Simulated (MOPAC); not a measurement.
**C2H5FS2 (SMILES CC(F)SS): PM6-ORG**

What is the vertical ionisation energy of C2H5FS2 at PM6-ORG? 

Program for the calculation: MOPAC 23.2.5.

8 further runs of the same task are left out: 2 that didn't finish, 6 set aside as unsound or not needed.

### 1 The system as given

C2H5FS2 has 10 atoms, charge 0, and is taken as a singlet. SMILES: `CC(F)SS`. The coordinates come from a GFN2-xTB relaxation. This is one conformer, not always the lowest.

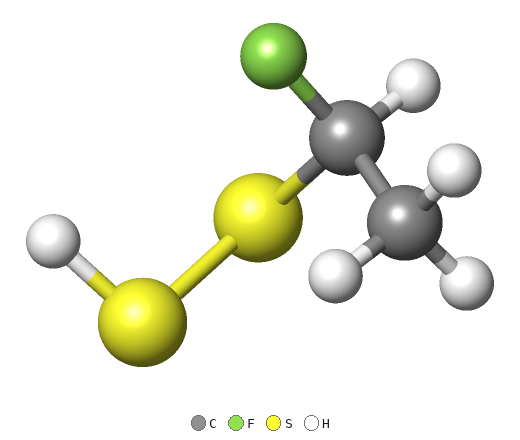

The structure, seen from a chosen angle (carbon grey, fluorine green, sulfur yellow, hydrogen white).

### 2 Energy and one-electron properties at PM6-ORG

Input file input.mop:

```
PM6-ORG ENPART 1SCF VECTORS AUX(PRECISION=9) THREADS=1
C2H5FS2 properties

C     -0.560730     0.101940     1.080840
C      0.173920    -0.819430     0.137100
F      1.527440    -0.677260     0.283870
S     -0.271910    -0.544430    -1.632210
S      0.051400     1.445860    -1.894880
H     -0.339570     1.140650     0.840650
H     -1.630380    -0.065720     0.994360
H     -0.242670    -0.095890     2.102420
H     -0.058760    -1.876260     0.303800
H      1.351270     1.390520    -2.215970
```

On the command line:

```console
$ mopac input.mop
```

input.out:

```text
MOPAC v23.2.5
PM6-ORG CALCULATION RESULTS
[...]
           Empirical Formula: C2 H5 F S2  =    10 atoms
      MOLECULAR POINT GROUP   :   C1
[...]
     SCF FIELD WAS ACHIEVED
[...]
          FINAL HEAT OF FORMATION =        -57.10383 KCAL/MOL =    -238.92244 KJ/MOL
          COSMO AREA              =        129.46 SQUARE ANGSTROMS
          COSMO VOLUME            =        122.94 CUBIC ANGSTROMS
          IONIZATION POTENTIAL    =          9.269754 EV
          HOMO LUMO ENERGIES (EV) =         -9.270 -1.093
          NO. OF FILLED LEVELS    =         16
          MOLECULAR WEIGHT        =        112.1799         POINT GROUP:  C1
[...]
                             CARTESIAN COORDINATES
   1    C       -0.560730000     0.101940000     1.080840000
   2    C        0.173920000    -0.819430000     0.137100000
   3    F        1.527440000    -0.677260000     0.283870000
   4    S       -0.271910000    -0.544430000    -1.632210000
   5    S        0.051400000     1.445860000    -1.894880000
   6    H       -0.339570000     1.140650000     0.840650000
   7    H       -1.630380000    -0.065720000     0.994360000
   8    H       -0.242670000    -0.095890000     2.102420000
   9    H       -0.058760000    -1.876260000     0.303800000
  10    H        1.351270000     1.390520000    -2.215970000
           Empirical Formula: C2 H5 F S2  =    10 atoms
[...]
              NET ATOMIC CHARGES AND DIPOLE CONTRIBUTIONS
  ATOM NO.   TYPE          CHARGE      No. of ELECS.   s-Pop       p-Pop       d-Pop
    1          C          -0.206931        4.2069     0.98610     3.22083
    2          C           0.252114        3.7479     1.06429     2.68359
    3          F          -0.265090        7.2651     1.97998     5.28511
    4          S          -0.129941        6.1299     1.94692     4.07815     0.10488
    5          S          -0.075148        6.0751     1.92690     4.04487     0.10338
    6          H           0.087150        0.9129     0.91285
    7          H           0.081837        0.9182     0.91816
    8          H           0.078350        0.9217     0.92165
    9          H           0.061986        0.9380     0.93801
   10          H           0.115674        0.8843     0.88433
 DIPOLE           X         Y         Z       TOTAL
 POINT-CHG.    -1.167     0.216     0.826     1.446
 HYBRID         0.736    -0.030     0.056     0.739
 SUM           -0.431     0.186     0.882     0.999
[...]
 * JOB ENDED NORMALLY *
[...]
```

Wall time 0.04 s (1 thread of Arm Neoverse N1, shared host).

Atomic charges (e):

| atom | program's own |
| --- | --- |
| C1 | -0.207 |
| C2 | +0.252 |
| F3 | -0.265 |
| S4 | -0.130 |
| S5 | -0.075 |
| H6 | +0.087 |
| H7 | +0.082 |
| H8 | +0.078 |
| H9 | +0.062 |
| H10 | +0.116 |

### 3 The doublet cation, same level

Input file mol.mop:

```
PM6-ORG ENPART VECTORS UHF CHARGE=1 1SCF DOUBLET THREADS=1 AUX(PRECISION=6)
PM6-ORG properties

C     -0.560730     0.101940     1.080840
C      0.173920    -0.819430     0.137100
F      1.527440    -0.677260     0.283870
S     -0.271910    -0.544430    -1.632210
S      0.051400     1.445860    -1.894880
H     -0.339570     1.140650     0.840650
H     -1.630380    -0.065720     0.994360
H     -0.242670    -0.095890     2.102420
H     -0.058760    -1.876260     0.303800
H      1.351270     1.390520    -2.215970
```

On the command line:

```console
$ mopac mol.mop
```

mol.out:

```text
MOPAC v23.2.5
PM6-ORG CALCULATION RESULTS
[...]
           Empirical Formula: C2 H5 F S2  =    10 atoms
      MOLECULAR POINT GROUP   :   C1
[...]
     SCF FIELD WAS ACHIEVED
[...]
          FINAL HEAT OF FORMATION =        150.50506 KCAL/MOL =     629.71318 KJ/MOL
          COSMO AREA              =        129.46 SQUARE ANGSTROMS
          COSMO VOLUME            =        122.94 CUBIC ANGSTROMS
          IONIZATION POTENTIAL    =         14.638611 EV
          ALPHA SOMO LUMO (EV)    =        -14.735 -6.718
          BETA  SOMO LUMO (EV)    =        -14.639 -8.695
          NO. OF ALPHA ELECTRONS  =         16
          NO. OF BETA  ELECTRONS  =         15
          MOLECULAR WEIGHT        =        112.1799         POINT GROUP:  C1
[...]
                             CARTESIAN COORDINATES
   1    C       -0.560730000     0.101940000     1.080840000
   2    C        0.173920000    -0.819430000     0.137100000
   3    F        1.527440000    -0.677260000     0.283870000
   4    S       -0.271910000    -0.544430000    -1.632210000
   5    S        0.051400000     1.445860000    -1.894880000
   6    H       -0.339570000     1.140650000     0.840650000
   7    H       -1.630380000    -0.065720000     0.994360000
   8    H       -0.242670000    -0.095890000     2.102420000
   9    H       -0.058760000    -1.876260000     0.303800000
  10    H        1.351270000     1.390520000    -2.215970000
           Empirical Formula: C2 H5 F S2  =    10 atoms
[...]
              NET ATOMIC CHARGES AND DIPOLE CONTRIBUTIONS
  ATOM NO.   TYPE          CHARGE      No. of ELECS.   s-Pop       p-Pop       d-Pop
    1          C          -0.199249        4.1992     0.98816     3.21109
    2          C           0.247494        3.7525     1.07562     2.67689
    3          F          -0.209593        7.2096     1.98103     5.22857
    4          S          -0.108362        6.1084     1.94802     4.05617     0.10418
    5          S           0.837600        5.1624     1.91089     3.15583     0.09568
    6          H           0.062806        0.9372     0.93719
    7          H           0.102046        0.8980     0.89795
    8          H           0.119863        0.8801     0.88014
    9          H           0.105132        0.8949     0.89487
   10          H           0.042263        0.9577     0.95774
 DIPOLE           X         Y         Z       TOTAL
 POINT-CHG.    -1.944     4.963    -2.379     5.837
 HYBRID         0.855    -0.808    -0.174     1.189
 SUM           -1.089     4.155    -2.553     4.997
[...]
                    (S**2)  =    0.757750
[...]
 * JOB ENDED NORMALLY *
[...]
```

Run time: 0.12 s. Hardware: 1 thread of Arm Neoverse N1, shared host.

Atomic charges (e):

| atom | program's own |
| --- | --- |
| C1 | -0.199 |
| C2 | +0.247 |
| F3 | -0.210 |
| S4 | -0.108 |
| S5 | +0.838 |
| H6 | +0.063 |
| H7 | +0.102 |
| H8 | +0.120 |
| H9 | +0.105 |
| H10 | +0.042 |

### 4 What came out

Level: PM6-ORG.

```
                                          quantity           value
                    singlet C2H5FS2: dipole moment          1.00 D
                      singlet C2H5FS2: HOMO energy        -9.27 eV
                      singlet C2H5FS2: LUMO energy        -1.09 eV
                    singlet C2H5FS2: HOMO–LUMO gap         8.18 eV
                singlet C2H5FS2: heat of formation  -57.1 kcal/mol
        doublet cation: HOMO energy (over α and β)       -14.64 eV
        doublet cation: LUMO energy (over α and β)        -8.70 eV
                 doublet cation: heat of formation  150.5 kcal/mol
                              doublet cation: ⟨S²⟩           0.758
vertical ionisation energy (to the doublet cation)        9.003 eV
```

**Reading.** Removing an electron at fixed nuclei costs 9.00 eV (208 kcal/mol).
